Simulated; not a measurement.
# Electrostatic potential of Pt(331)

A slab of Pt(331) between vacuum on both sides (HSE06, 8 × 8 k-points in the plane). The curve is the electrostatic potential energy of an electron, averaged over planes parallel to the surface; zero is the Fermi level.

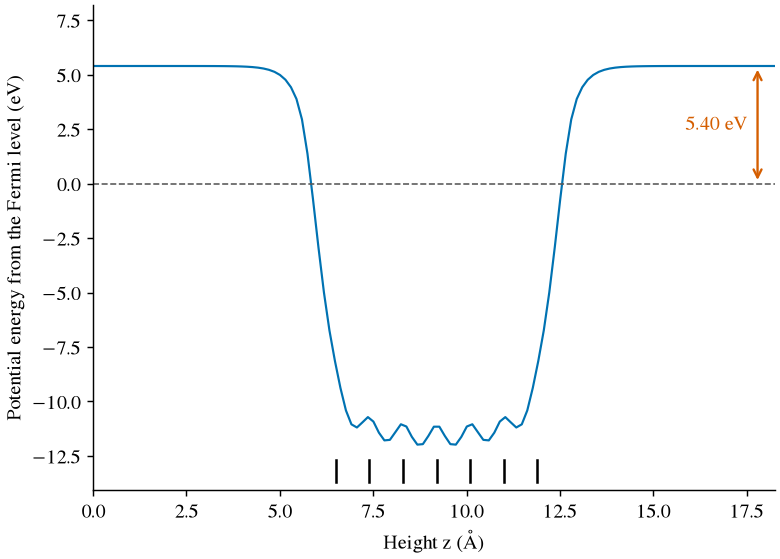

Away from the slab the potential is flat, and its height above the Fermi level is the work function: 5.40 eV on both faces. The ticks at the foot mark the seven atomic layers, 5.4 Å from the first to the last. Near the atoms the curve depends on how their cores are smoothed; only its flat parts count here. With so few layers the work function can still change by about a tenth of an eV as the slab grows.

Unless a measurement is named, the values are calculated.

Run time: 4.3 min on 8 threads of Arm Neoverse V1, shared host (SCF, HSE06, Pt, 7 atoms, k-mesh 8×8×1, cutoff 420 eV).
